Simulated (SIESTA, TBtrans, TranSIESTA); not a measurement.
# two Ta(100) faces with their outer planes 3.2 Å apart: electron transport, part 5 of 5

How does two Ta(100) faces with their outer planes 3.2 Å apart carry current as the voltage rises? The current runs along the third cell vector; the first and last atoms are layers of the leads.

SIESTA 5.4.2, TranSIESTA 5.4.2 and TBtrans 5.4.2; PBE, numerical atomic orbitals (DZP), PseudoDojo norm-conserving files converted to PSML; Green functions with half-infinite leads (the session's first sound run).

So far. Step 10 (Transmission and current under bias, bias 0.4 V): The current is 17.5 μA for both spins, so I/V is 0.563 G0. TBtrans prints one spin, half of that. Step 12 (The open system under bias, bias 0.7 V): Under bias the cycle did not settle; smaller steps in voltage or gentler mixing are the usual cure. The sweep ends here.

### 14. Self-consistent junction, 0 V: shift = 0.005 (continued)

Level of this step: PBE, numerical atomic orbitals (DZP), PseudoDojo norm-conserving files converted to PSML; open system by non-equilibrium Green functions (TranSIESTA).

The potential energy less E_F, planar mean oscillates, so the rows of the table below give means over windows of 1.7 Å about each position, cut where the curve ends. Its maxima inside the range that stand out by 2 % of the span (Å: eV): 1.7: -7.03, 3.3: -6.98, 5.0: -7.00, 6.6: -6.95, 8.3: -7.24, 10.7: 2.61, 13.1: -7.24, 14.8: -6.95, 16.5: -7.00, 18.2: -6.98, 19.8: -7.02. Its minima: 0.8: -20.3, 2.5: -20.3, 4.1: -20.3, 5.8: -20.3, 7.5: -20.3, 9.1: -20.9, 12.3: -20.9, 13.9: -20.3, 15.6: -20.3, 17.3: -20.3, 19.0: -20.3, 20.7: -20.3.

Electrostatic, planar mean. The potential energy less E_F, planar mean by z; means over each step:

```csv
z (Å),"potential energy less E_F, planar mean (eV)"
0.85,-13.2
2.55,-13.2
4.25,-13.3
5.95,-13.2
7.65,-13.4
9.35,-12.0
11.05,-0.497
12.75,-13.7
14.45,-13.4
16.15,-13.4
17.85,-13.5
19.55,-13.5
21.25,-15.4
```

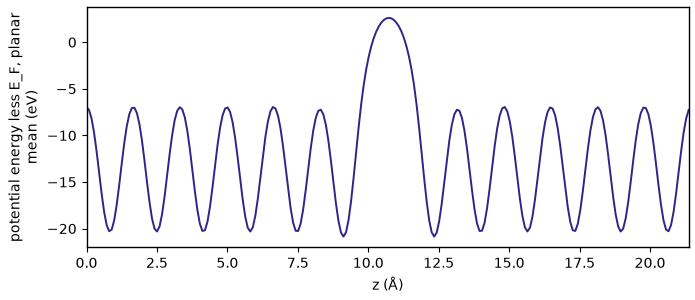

Potential energy less E_F, planar mean, plotted against z.

The open region is not held to a fixed charge; it ends 9.4e-4 electron under neutrality, which is small.

### 15. Transmission at zero bias: shift = 0.005

This step: PBE, numerical atomic orbitals (DZP), PseudoDojo norm-conserving files converted to PSML; open system by non-equilibrium Green functions (TBtrans 5.4.2).

Input file TBT.fdf:

```
TS.Voltage 0 eV
%block TBT.k
  16 0 0 0.0
  0 16 0 0.0
  0 0 1 0.0
%endblock TBT.k
%block TBT.Contour.line
  from -1.02 eV to 1.02 eV
  delta 0.04 eV
  method mid-rule
%endblock TBT.Contour.line
TBT.T.Bulk true
TBT.DOS.Gf true
TBT.T.Eig 0
TBT.Elecs.Eta 0.0001 eV
%include DEV.fdf
```

Launch:

```
OMP_NUM_THREADS=1 mpirun -n 8 tbtrans TBT.fdf > main.v0.tbt0.out
```

The log of the run:

```text
[set-up: chosen lines alone; mixer, timer, moment and ruler lines and repeats of a warning are left out throughout]
                           *  WELCOME TO TBtrans  *
reinit: Reading from file TBT.fdf
reinit: System Label: DEV
tbt: Number of transport k-points = 130
tbt: Electronic temperature (reference)             =  300.0000 K
tbt: No applied bias
tbt:           >> Electrodes <<
tbt: >> Left
tbt:   Chemical shift                               =    0.000000 eV
tbt:   Electronic temperature                       =  300.000000 K
[...]
tbt:   Chemical shift                               =    0.000000 eV
tbt:   Electronic temperature                       =  300.000000 K
tbt:   Electrode self-energy imaginary Eta          =  0.1000E-03 eV
ts:              >> TBtrans contour <<
 Left principal cell is perfect!
 Right principal cell is perfect!
Region (4): [A]-device
  [ 5 -- 8 ]
  [ 1 -- 4 ]
  [ 5 -- 8 ]
  [ 9 -- 12 ]
  [ 5 -- 8 ]
Region (2): [TRI] device region
tbt: [memory] sum of electrode and sparse: 10.548 MB
tbt: Estimated file size of DEV.TBT.nc: 5.850 MB
[...]
Currents (ensure entire Fermi function window):
Left -> Right, V [V] / I [A]:  0.00000     V /  0.00000     A
Left -> Right, V [V] / P [W]:  0.00000     V /  0.00000     W
```

It took 46 s on 8 MPI ranks of Arm Neoverse V2, shared host; peak memory 0.38 GiB.

Numbers from this step:

```yaml
transmission_at_the_fermi_level: 0.6822
open_channels_of_the_lead: 2.619
conductance: 0.6852 G₀
conductance_per_area: 4.82e14 S/m²
```

One spin. The transmission by energy, zero at the Fermi level:

```csv
energy (eV),transmission
-1.000,0.544
-0.920,0.527
-0.800,0.514
-0.720,0.507
-0.600,0.503
-0.520,0.507
-0.400,0.604
-0.320,0.673
-0.200,0.681
-0.120,0.671
-0.040,0.720
0.000,0.682
0.120,0.666
0.200,0.692
0.320,0.639
0.400,0.568
0.480,0.413
0.600,0.273
0.720,0.149
0.800,0.140
0.880,0.131
1.000,0.172
```

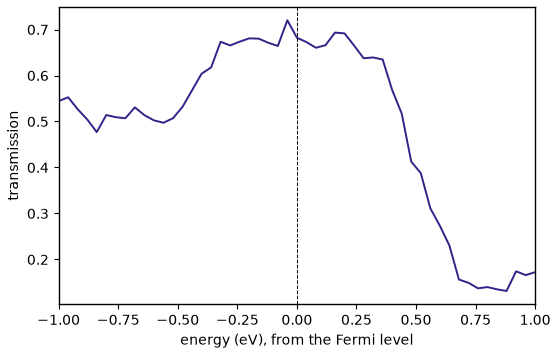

Transmission against energy.

The conductance is 0.685 G0, 1.4 % under that of the case first run. Per area that is a resistance of 0.00208 Ω µm², or 1.52 fΩ m² once the contact resistance of the lead's 2.580 channels (thermal mean) is taken off.

### 16. Current against voltage, case energy shift 0.005 Ry

This step: PBE, numerical atomic orbitals (DZP), PseudoDojo norm-conserving files converted to PSML; open system by non-equilibrium Green functions (SIESTA post-processed).

Table of current through one cell, both spins by bias:

```csv
bias (V),self-consistent (μA),from the zero-bias transmission (μA)
0.0000,0,0
0.1000,5.15,5.30
0.2000,9.88,10.5
```

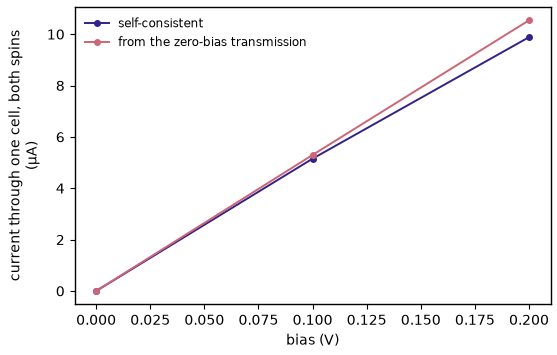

Current through one cell, both spins against bias.

### 17. Outcome

| Property | Result |
| --- | --- |
| conductance, first run | 0.695 G₀ |
| conductance, energy shift 0.005 Ry | 0.685 G₀ |
| current at 0.4 V, first run | 17.5 μA |
| current at 0.2 V, energy shift 0.005 Ry | 9.88 μA |

**Reading.** The junction conducts 0.695 G0 at zero bias and carries 17.5 μA at 0.4 V. In the case first run the junction passes 27 % of what the lead's channels allow. At 0.4 V the self-consistent current is 0.82 times what the zero-bias transmission gives. At 0.4 V, 62 % of the bias drops between the leads' faces. The geometry stands as built, unrelaxed. The transverse mesh and the energy step were not refined, so the conductance is not shown to be converged. TranSIESTA warns that the electrodes have fewer than the 20 k-points along the current that it recommends. Spin-orbit coupling is left out. Of the session's 19 records, 5 are not shown: repeated electrode runs and relaxations, cycles of the same form as earlier ones, some side tests of settings, or summaries that rest on unsound runs.

[Logs are printed without paths, hosts, clocks, repeated set-up lines and the standing remarks that a program may print on its own settings, such as how far it seeks lower states.]

[Hosts, paths, dates, database ids (printed as entryN), source tags and the programs' standing remarks are cut or masked in the printed files.]

[The hand estimate by Mott's formula is printed only where it lies within 25 % of the full integral.]
